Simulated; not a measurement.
# Ge4Si4F: geometry relaxation (part 1 of 3)

System: Ge4Si4F (slab, 9 atoms in the cell).
Method: DFT PBE+D3(BJ), scalar-relativistic, plane waves, PAW, PAW set soft_1, spin-polarised.

The input holds or restrains some coordinates. Forces given for the steps count only the free coordinates. Figures and captions count atoms from 1; the log counts them from 0 in places.

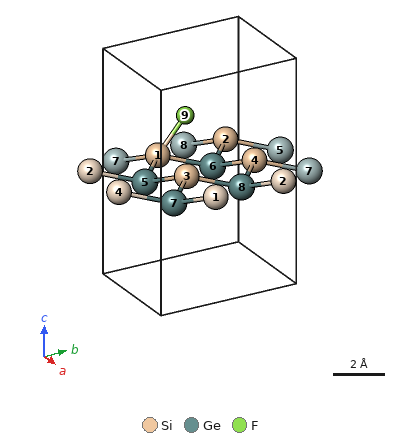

Figure 1. The structure as given in the input (ball-and-stick view of the cell of the calculation, with the vacuum cut short, seen slightly off an axis; neighbours outside the cell are drawn fainter; atoms are numbered from 1 in the order of the input). An atom can appear more than once, as a periodic image.

Input:
```yaml
crystal:
  lattice:
    - [7.8413037818, -1.0e-10, 0.0]
    - [-3.9206518908, 6.7907682738, 0.0]
    - [0.0, 0.0, 16.0880086999]
  atoms:
    - { symbol: Si, position: [0.1666666667, 0.3333333333, 0.2851818883] }
    - { symbol: Si, position: [0.1666666667, 0.8333333333, 0.2851818883] }
    - { symbol: Si, position: [0.6666666667, 0.3333333333, 0.2851818883] }
    - { symbol: Si, position: [0.6666666667, 0.8333333333, 0.2851818883] }
    - { symbol: Ge, position: [0.3333333333, 0.1666666667, 0.2486323867] }
    - { symbol: Ge, position: [0.3333333333, 0.6666666667, 0.2486323867] }
    - { symbol: Ge, position: [0.8333333333, 0.1666666667, 0.2486323867] }
    - { symbol: Ge, position: [0.8333333333, 0.6666666667, 0.2486323867] }
    - { symbol: F, position: [0.25, 0.5, 0.3808085438], spin: 1.0 }
basis:
  ecutwfc: 420
kpoints:
  mp_grid: { grid: [6, 6, 1] }
hamiltonian:
  xc: pbe
  pseudopotentials: { kind: paw, paw: { folder: soft_1 } }
  dispersion: d3bj
scf:
  occupations: { method: gaussian, width: 0.1 }
output:
  forces: true
  eigenvalues: true
  populations: true
magnetization:
  spin_polarized: true
relax:
  adjacent_minimum: "off"
  f_tol: 0.025
  max_steps: 16
  constraints: [{ sites: [0, 1, 2, 3, 4, 5, 6, 7] }, { sites: [8], fix: xy }]
efield:
  axis: 3
  dipole_correction: true
  ramp_width: 0.04
```

Hardware: 2 threads of Arm Neoverse N1, 98 GiB of memory available, shared host.

Command:
```bash
dft run input.yaml --threads 2 --pin off --max-ram 6144MiB --backend cpu --events-out ev --progress --plain --runs-dir out
```

Log:
```
Engine: dft, aarch64-unknown-linux-gnu
Pseudopotentials: kind: paw
Pseudopotential: Si, paw, valence charge 4, recommended cutoff 420 eV (normal), [file]
Pseudopotential: Ge, paw, valence charge 14, recommended cutoff 420 eV (normal), [file]
Pseudopotential: F, paw, valence charge 7, recommended cutoff 420 eV (normal), [file]
Functional definition: PBE
  parameter kappa = 0.804
  parameter beta = 0.06672455060314922
  exchange = pbe_x(kappa = kappa, mu = beta*pi^2/3)
  correlation = pbe_c(beta = beta)
Crystal: 9 atoms, lattice volume = 856.662 Å³
Basis set: ecut = 420 eV, 16715 PW (Γ), exchange–correlation on 108×108×216 points (8 copies of the dense FFT grid, shifted against one another)
Bands: 49, of which v1, the nominal top of the filled ones, is band 40 counted from 1 (39 counted from 0)
Symmetry: 2 space group operations
k-points: 13 of 36 (time reversal used)
Non-local potential: Si, projectors of the file, l = 0: 2, l = 1: 2, l = 2: 1
Non-local potential: Ge, projectors of the file, l = 0: 2, l = 1: 2, l = 2: 3, l = 3: 1
Non-local potential: F, projectors of the file, l = 0: 2, l = 1: 2, l = 2: 1
PAW form: soft (Blöchl's): semilocal exchange-correlation on the pseudo side does not see the compensation charge
PAW one-centre angular grid: Si, 110 points (default); XC on 64 Gauss nodes
PAW one-centre angular grid: Ge, 590 points (default); XC on 64 Gauss nodes
PAW one-centre angular grid: F, 110 points (default); XC on 64 Gauss nodes
Initial density: superposition of atomic densities (neutral atoms: chi_scale 0, normalization atom)
Starting moments: Σ|m| = 1 μB on 1 of 9 sites
Initial wavefunctions: pseudopotential atomic-orbital guess
Functional: x = pbe(κ = 0.804, μ = 0.2195149727645171), c = pbe(β = 0.06672455060314922)
SCF iter   1: F=—  HF=-20529.221540 eV  |F-HF|=—  |Δ(HF+E_count)|=         —  Δρ=2.15e-2 (↑9.82e-3 ↓2.15e-2)  dr2=5.21e0  dr2_m=1.05e0  M=0.109 μB ∫|m|=0.223 μB  β_m=0.30  ethr=3.10e-3  p=0.000 e·Å  D=1.34e-7 V/Å  ΔV_dip=-0.00 eV  dr2_dipole=7.73e-2  V_vac-E_F(+/−)=5.99/5.99 eV  ⟨swp⟩=15.1  Hψ=6915  notcnv=0
efield: sawtooth ramp at fractional position 0.7947 (placed from the atoms, in the widest stretch of the axis that holds none; the zero of the levels goes with the place), width 0.0400; the density the first Hamiltonian is built on has a dipole p = 0.000 e·Å; the dipole correction subtracts the counter field D = 1.34e-7 V/Å, which shifts the + side's vacuum level by -0.00 eV against the − side's; the planar-averaged density in the ramp window peaks in size at 1.3e-6 e/Å³
preconditioner: auto → LDOS  [metal: Δε(μ)=0.011 eV  Ē_g=7.894 eV  σ=0.100 eV  W_gap=0.06  n_scr=92 (ndim 8)  ℏωp=7.7 eV  f_vac=0.673  D(μ)=3.58/eV (n_scr^D=4)]
spin=Collinear: LDOS preconditioning applied to the charge; magnetization (m = ρ↑ − ρ↓) channel mixes plain (no charge-response kernel on spin).
SCF iter   2: F=—  HF=-20528.548974 eV  |F-HF|=—  |Δ(HF+E_count)|=   6.73e-1  Δρ=1.46e-2 (↑7.04e-3 ↓1.46e-2)  dr2=2.38e0  dr2_m=5.37e-1  M=0.103 μB ∫|m|=0.196 μB  β_m=0.30  ethr=3.10e-3  p=-0.031 e·Å  D=-6.55e-3 V/Å  ΔV_dip=0.11 eV  dr2_dipole=4.67e-2  V_vac-E_F(+/−)=5.75/5.64 eV  ⟨swp⟩=2.0  Hψ=1962  notcnv=0  defer=58  κ⁻¹=1.0e0(r=1)
SCF iter   3: F=—  HF=-20527.975589 eV  |F-HF|=—  |Δ(HF+E_count)|=   5.73e-1  Δρ=6.81e-3 (↑6.81e-3 ↓6.01e-3)  dr2=1.41e-1  dr2_m=2.66e-1  M=0.111 μB ∫|m|=0.190 μB  β_m=0.30  ethr=3.02e-3  p=-0.116 e·Å  D=-2.44e-2 V/Å  ΔV_dip=0.39 eV  dr2_dipole=6.52e-3  V_vac-E_F(+/−)=5.30/4.91 eV  ⟨swp⟩=3.2  Hψ=2122  notcnv=0  defer=58  κ⁻¹=5.9e-3(r=2)
SCF iter   4: F=—  HF=-20528.084156 eV  |F-HF|=—  |Δ(HF+E_count)|=   1.09e-1  Δρ=5.30e-3 (↑3.69e-3 ↓5.30e-3)  dr2=5.71e-2  dr2_m=1.51e-1  M=0.090 μB ∫|m|=0.157 μB  β_m=0.30  ethr=1.79e-4  p=-0.155 e·Å  D=-3.28e-2 V/Å  ΔV_dip=0.53 eV  dr2_dipole=2.68e-3  V_vac-E_F(+/−)=5.34/4.82 eV  ⟨swp⟩=2.0  Hψ=2178  notcnv=0  defer=58  κ⁻¹=2.2e-3(r=3)
SCF iter   5: F=—  HF=-20528.120327 eV  |F-HF|=—  |Δ(HF+E_count)|=   3.62e-2  Δρ=3.68e-3 (↑3.03e-3 ↓3.68e-3)  dr2=1.38e-2  dr2_m=8.50e-2  M=0.079 μB ∫|m|=0.134 μB  β_m=0.30  ethr=7.22e-5  p=-0.183 e·Å  D=-3.87e-2 V/Å  ΔV_dip=0.62 eV  dr2_dipole=3.28e-4  V_vac-E_F(+/−)=5.31/4.68 eV  ⟨swp⟩=1.9  Hψ=1502  notcnv=0  defer=58  κ⁻¹=9.0e-4(r=4)
SCF iter   6: F=—  HF=-20528.149553 eV  |F-HF|=—  |Δ(HF+E_count)|=   2.92e-2  Δρ=2.57e-3 (↑2.43e-3 ↓2.57e-3)  dr2=1.62e-3  dr2_m=4.89e-2  M=0.069 μB ∫|m|=0.114 μB  β_m=0.30  ethr=1.75e-5  p=-0.197 e·Å  D=-4.17e-2 V/Å  ΔV_dip=0.67 eV  dr2_dipole=3.68e-5  V_vac-E_F(+/−)=5.32/4.65 eV  ⟨swp⟩=2.0  Hψ=1792  notcnv=0  defer=58  κ⁻¹=5.1e-5(r=5)
SCF iter   7: F=—  HF=-20528.157252 eV  |F-HF|=—  |Δ(HF+E_count)|=   7.70e-3  Δρ=1.93e-3 (↑1.93e-3 ↓1.87e-3)  dr2=3.16e-4  dr2_m=2.84e-2  M=0.060 μB ∫|m|=0.097 μB  β_m=0.44  ethr=2.05e-6  p=-0.204 e·Å  D=-4.30e-2 V/Å  ΔV_dip=0.69 eV  dr2_dipole=8.98e-10  V_vac-E_F(+/−)=5.33/4.63 eV  ⟨swp⟩=2.2  Hψ=1767  notcnv=0  defer=57
Mixer restart at iter 7: flushing history
spin-set hold released at iteration 7 (site moments contracting): the magnetisation degrees of freedom join the quasi-Newton model from the next iteration; the mixer history was flushed
SCF iter   8: F=—  HF=-20528.162082 eV  |F-HF|=—  |Δ(HF+E_count)|=   4.83e-3  Δρ=1.24e-3 (↑1.24e-3 ↓1.21e-3)  dr2=1.79e-4  dr2_m=1.18e-2  M=0.050 μB ∫|m|=0.080 μB  β_m=0.59  ethr=4.00e-7  p=-0.204 e·Å  D=-4.30e-2 V/Å  ΔV_dip=0.69 eV  dr2_dipole=2.41e-8  V_vac-E_F(+/−)=5.33/4.63 eV  ⟨swp⟩=3.0  Hψ=1802  notcnv=0  defer=57
density mixer auto → msr1: a metal under ldos (density of states about μ 0.44 of a free-electron gas's, 92 screened modes)
SCF iter   9: F=—  HF=-20528.166522 eV  |F-HF|=—  |Δ(HF+E_count)|=   4.44e-3  Δρ=9.17e-5 (↑9.17e-5 ↓7.90e-5)  dr2=2.38e-5  dr2_m=5.54e-5  M=0.023 μB ∫|m|=0.034 μB  β_m=0.79  ethr=2.26e-7  p=-0.204 e·Å  D=-4.30e-2 V/Å  ΔV_dip=0.69 eV  dr2_dipole=4.59e-8  V_vac-E_F(+/−)=5.33/4.63 eV  ⟨swp⟩=3.2  Hψ=2761  notcnv=0  defer=57
SCF iter  10: F=—  HF=-20528.166963 eV  |F-HF|=—  |Δ(HF+E_count)|=   4.41e-4  Δρ=2.85e-5 (↑2.63e-5 ↓2.85e-5)  dr2=4.27e-6  dr2_m=4.98e-6  M=0.011 μB ∫|m|=0.015 μB  β_m=0.90  ethr=1.98e-8  p=-0.204 e·Å  D=-4.31e-2 V/Å  ΔV_dip=0.69 eV  dr2_dipole=2.14e-9  V_vac-E_F(+/−)=5.33/4.64 eV  ⟨swp⟩=18.1  Hψ=7063  notcnv=0
SCF iter  11: F=—  HF=-20528.166979 eV  |F-HF|=—  |Δ(HF+E_count)|=   1.61e-5  Δρ=1.47e-5 (↑1.47e-5 ↓1.40e-5)  dr2=2.35e-6  dr2_m=1.16e-6  M=0.006 μB ∫|m|=0.009 μB  β_m=0.87  ethr=5.40e-9  p=-0.204 e·Å  D=-4.31e-2 V/Å  ΔV_dip=0.69 eV  dr2_dipole=3.51e-9  V_vac-E_F(+/−)=5.33/4.64 eV  ⟨swp⟩=7.3  Hψ=4970  notcnv=0
SCF iter  12: F=—  HF=-20528.166985 eV  |F-HF|=—  |Δ(HF+E_count)|=   5.11e-6  Δρ=9.07e-6 (↑9.07e-6 ↓8.37e-6)  dr2=5.17e-7  dr2_m=5.36e-7  M=0.004 μB ∫|m|=0.006 μB  β_m=0.94  ethr=2.97e-9  p=-0.204 e·Å  D=-4.31e-2 V/Å  ΔV_dip=0.69 eV  dr2_dipole=1.77e-9  V_vac-E_F(+/−)=5.33/4.64 eV  ⟨swp⟩=7.4  Hψ=4750  notcnv=0
SCF iter  13: F=—  HF=-20528.166987 eV  |F-HF|=—  |Δ(HF+E_count)|=   2.15e-6  Δρ=5.26e-6 (↑4.97e-6 ↓5.26e-6)  dr2=2.40e-7  dr2_m=1.30e-7  M=0.002 μB ∫|m|=0.003 μB  β_m=0.86  ethr=6.54e-10  p=-0.204 e·Å  D=-4.31e-2 V/Å  ΔV_dip=0.69 eV  dr2_dipole=7.15e-10  V_vac-E_F(+/−)=5.33/4.64 eV  ⟨swp⟩=6.2  Hψ=3874  notcnv=0
SCF iter  14: F=—  HF=-20528.166988 eV  |F-HF|=—  |Δ(HF+E_count)|=   1.12e-6  Δρ=1.54e-6 (↑1.51e-6 ↓1.54e-6)  dr2=3.65e-9  dr2_m=1.78e-8  M=0.001 μB ∫|m|=0.001 μB  β_m=0.92  ethr=3.03e-10  p=-0.204 e·Å  D=-4.31e-2 V/Å  ΔV_dip=0.69 eV  dr2_dipole=3.31e-11  V_vac-E_F(+/−)=5.33/4.64 eV  ⟨swp⟩=5.4  Hψ=3649  notcnv=0
SCF iter  15: F=-20528.166988 eV  HF=-20528.166988 eV  |F-HF|=7.00e-9  |Δ(HF+E_count)|=   1.30e-7  Δρ=4.58e-7 (↑4.25e-7 ↓4.58e-7)  dr2=2.50e-9  dr2_m=1.30e-9  M=0.000 μB ∫|m|=0.000 μB  ethr=4.63e-12  p=-0.204 e·Å  D=-4.31e-2 V/Å  ΔV_dip=0.69 eV  dr2_dipole=1.83e-11  V_vac-E_F(+/−)=5.33/4.64 eV  ⟨swp⟩=4.5  Hψ=3069  notcnv=0
WARN: the starting moments were not kept: the SCF closed with an absolute magnetisation of 3.2e-4 μB, where they sum to 1 μB in size (1 site). That is at most 0.1 of that sum. Measured as dr2_m measures the in/out step, that magnetisation stands 3.5e-9 eV from none, at or under the dr2_threshold of 1.6e-5 eV: it is no larger than a step whose dr2_m would equal this threshold. The system may hold no moment; this SCF shows only that its start led to no more than that. To try another start: raise the starting moments (crystal.atoms[].spin, magnetization.per_species, magnetization.initial_magnetization, or on a non-collinear deck that types none of these the spinor_matrix: blocks that start its atoms; where the total moment is fixed, keep their sum and leave initial_magnetization as it is; typed ones take the place of any that the run laid by itself, positive ones on a crystal's lanthanoids without a Hubbard term where scf.initial_density.shell_occupations: [] is typed) or, if the notice of its spin-set hold's release reads "site moments contracting" or "site moments show no strong build", lengthen the hold (scf.mixing.spin_hold: { on: { confirm: 4 } }). Each may lead to a state that holds a moment. A second SCF, from the converged charge density, with the starting moments and any scf.initial_density.shell_occupations laid on it anew, would have followed, and was not run: the deck does not ask for one (magnetization.retry_lost_moments is false, the default). To let it run, set magnetization.retry_lost_moments: true and run the deck again, where that key's refused combinations let it; where memory then withholds it, that run's warning says so.
SCF 1 converged in 15 iterations: F = -20528.166988 eV  dr2 = 2.50e-9
  greatest PAW one-centre occupation: 0.998 electrons in one spin orbital (limit 2), on the Ge atom at site 5 (counted from 0), in its partial waves of l = 2
relax step   1: F+E_penalty+E_count = -20528.16698796 eV  Δ(F+E_penalty+E_count) = +0.000e0 eV  max|allowed force component| = 1.027e0 eV/Å  Δτ_max = 0.0000 Å  (15 SCF iters, dr2 threshold 1.56e-5 eV, accepted)
Initial density: handed on by an earlier stage of this run
Starting moments: Σ|m| = 1 μB on 1 of 9 sites; this step starts from the density that it was given
Initial wavefunctions: those handed on with the density
iter 1 solved again at ethr=1.19e-5 eV; its pass at ethr=3.10e-3 eV (dr2=9.41e-3 eV) is discarded
```
